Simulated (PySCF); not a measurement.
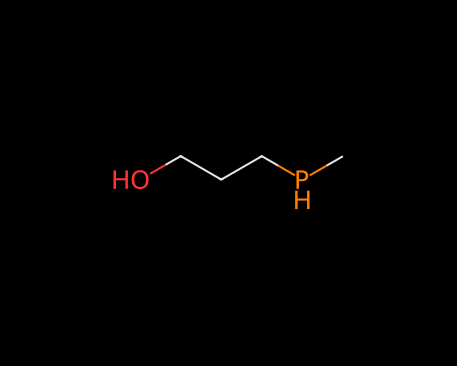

2D structure.

Write the SMILES.

Answer. CPCCCO

What is the molecular formula?

Answer. C4H11OP.

An optimisation with GFN2-xTB gave a structure of which point group?

Answer. C1. Other conformers may differ.

The parts below concern this one geometry. Atoms keep their numbers from picture to picture. The geometry was computed by an optimisation with GFN2-xTB. No frequency run is at hand to confirm it as a minimum.

### Shape

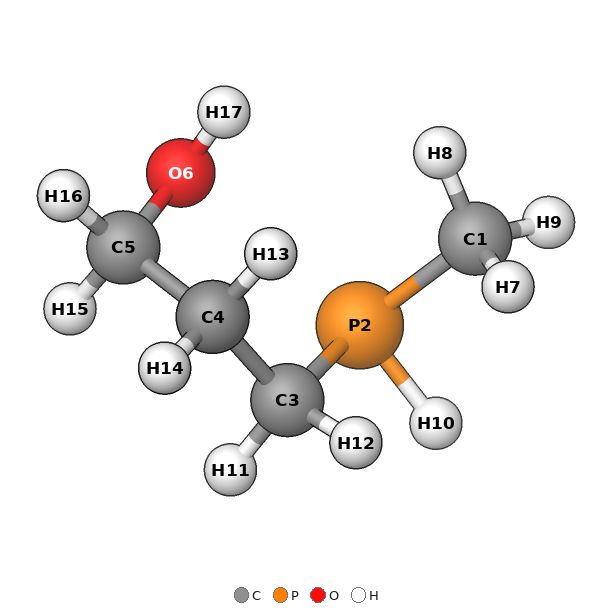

No frequency run is at hand to confirm it as a minimum.

Give the bond lengths.

```tsv
bond	length (Å)	order
C1–P2	1.857	single
C1–H7	1.089	single
C1–H8	1.089	single
C1–H9	1.088	single
P2–C3	1.873	single
P2–H10	1.410	single
C3–C4	1.524	single
C3–H11	1.094	single
C3–H12	1.094	single
C4–C5	1.527	single
C4–H13	1.094	single
C4–H14	1.093	single
C5–O6	1.405	single
C5–H15	1.092	single
C5–H16	1.099	single
O6–H17	0.963	single
```

### Dipole moment

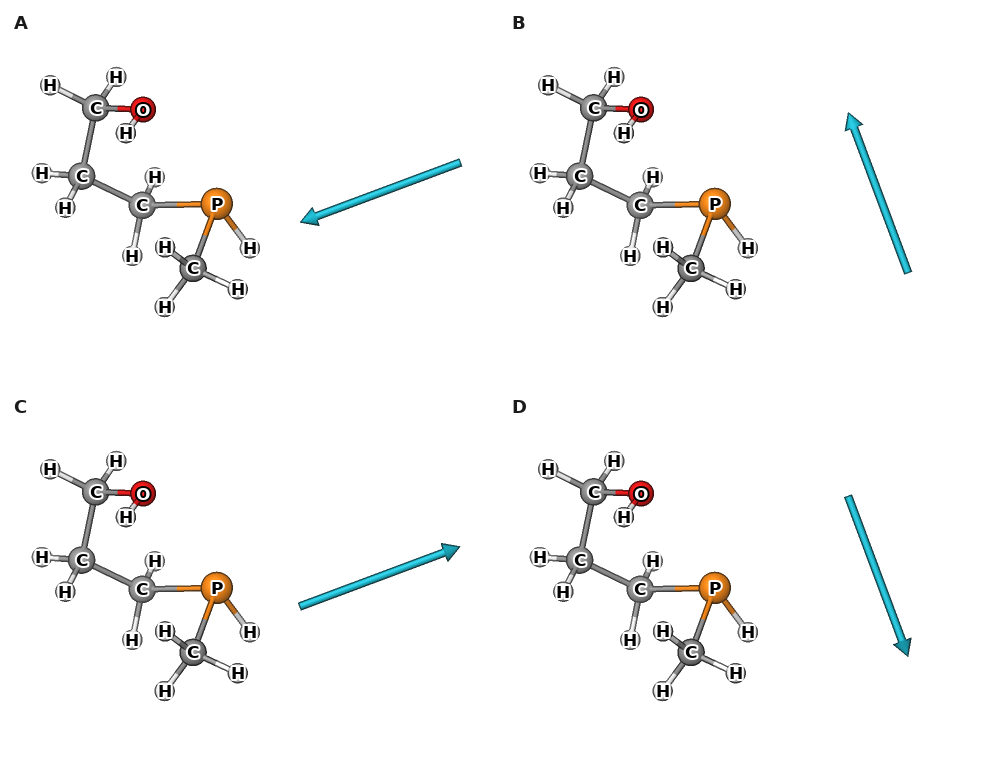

The same molecule four times, each with an arrow. No frequency run is at hand to confirm it as a minimum. Properties computed with B3LYP/pcJ-1, gas phase (PySCF 2.14.0).

Which arrow points along the dipole moment, from the negative to the positive end?

Answer. A. The dipole moment is 2.67 D.

### Spin–spin coupling

No frequency run is at hand to confirm it as a minimum. Properties computed with B3LYP/pcJ-1 indirect spin-spin coupling, non-relativistic, gas phase (PySCF 2.14.0). Isotopes: 13C, 1H, 17O, 31P.

Give the spin–spin coupling constants of these pairs, with the number of bonds between them: C1/P2, P2/C3, P2/H13, P2/C5.

```
   pair  bonds apart  J (Hz)
 C1, P2            1   −34.3
 P2, C3            1   −29.4
P2, H13            3     5.8
 P2, C5            3    −0.7
```

### Quadrupole coupling

No frequency run is at hand to confirm it as a minimum. Electric field gradients from the ground-state density, B3LYP/pcJ-1 (PySCF 2.14.0), non-relativistic apart from any core potentials.

Give the largest field-gradient component, the quadrupole coupling constant and the asymmetry for 17O at O6 (Q = −25.6 mb), 2H at H7 (Q = 2.86 mb), 2H at H8 (Q = 2.86 mb).

```tsv
atom	V_zz (a.u.)	e²qQ/h (MHz)	η
O6	−1.873	11.27	0.98
H7	0.303	0.204	0.00
H8	0.308	0.207	0.01
```

The geometry is semi-empirical. Around P such bond lengths and angles can be off by a tenth of an ångström or more and by several degrees, and values that hang on the shape move with them.

Run time: the B3LYP/pcJ-1 indirect spin-spin coupling run behind this (17 atoms in its input) took 67 s of wall time on one thread of Arm Neoverse V2, with a peak memory of 1.1 GiB. The host was shared, so the time is rough.
